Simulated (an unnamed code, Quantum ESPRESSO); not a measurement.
# Are band offsets transitive? AlP, GaP and Si

How the rows were computed: Quantum ESPRESSO 7.5, LDA with GBRV files. Each pair is a 5 + 5 layer (110) superlattice with atoms on ideal cubic sites at the pair's mean lattice constant; bulk valence tops are placed on the mean potential of each half. An offset X/Y is the valence top of Y less that of X.

```
interface  a (Å)  valence offset (eV)
  AlP/GaP    5.4               +0.527
   GaP/Si   5.38               +0.278
```

**Question.** What is the offset AlP/Si, computed at a = 5.38 Å?

**Worked estimate.** If offsets were properties of the bulk crystals alone, they would add: +0.527 + (+0.278) = +0.805 eV.

What the calculation gave: +0.919 eV; the sum misses by −0.114 eV. The rule holds roughly. The three lattice constants differ by up to 0.4 %, so strain shifts of the valence tops enter the miss along with interface dipoles.

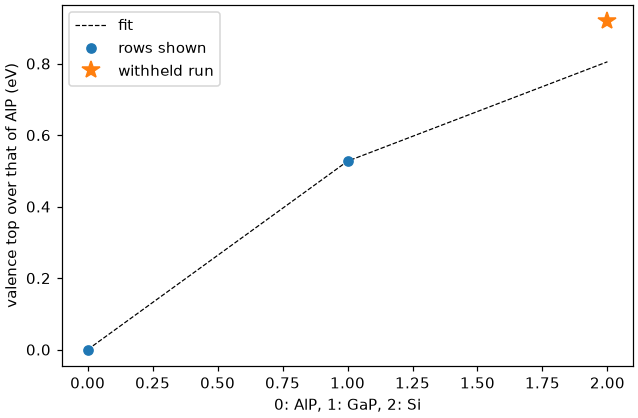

The rows shown, the fit and the withheld run.

**Limits.** No interface relaxation, no spin-orbit coupling, thickness untested.

Wall times in the study that this comes from, which may hold more runs than are used here (LDA), on shared hosts:

| program | run | formula | atoms | k-mesh | cutoff | hardware | runs | wall time |
| --- | --- | --- | --- | --- | --- | --- | --- | --- |
| Quantum ESPRESSO's pw.x | SCF | various | 4 to 20 | 6×8×1 to 6×8×8 | 40 Ry | 4 MPI ranks of Arm Neoverse V1 | 6 | 7.2 s to 11 min each |
| Quantum ESPRESSO's pw.x | bands at fixed density | AlP; GaP; Si | 4 | – | 40 Ry | 4 MPI ranks of Arm Neoverse V1 | 4 | 8.5 to 29 s each |
| Quantum ESPRESSO's average.x | – | various | 4 to 20 | – | – | 1 thread of Arm Neoverse V1 | 6 | 0.47 to 0.55 s each |
| Quantum ESPRESSO's pw.x | SCF | AlP; Si; AlSi2P | 4 to 20 | 6×8×1 to 6×8×8 | 40 Ry | 2 MPI ranks of Intel Xeon Platinum 8375C at 2.90GHz (Ice Lake) | 3 | 10 s to 2.9 min each |
| Quantum ESPRESSO's pw.x | bands at fixed density | AlP; Si | 4 | – | 40 Ry | 2 MPI ranks of Intel Xeon Platinum 8375C at 2.90GHz (Ice Lake) | 2 | 12 to 23 s each |
| Quantum ESPRESSO's average.x | – | AlP; Si; AlSi2P | 4 to 20 | – | – | 1 thread of Intel Xeon Platinum 8375C at 2.90GHz (Ice Lake) | 3 | 0.69 to 0.97 s each |

Each time is that of one step. Some steps read the files of earlier runs, which need not all be listed here.

[Logs are printed without paths, hosts, clocks, repeated set-up lines and the standing remarks that a program may print on its own settings, such as how far it seeks lower states.]
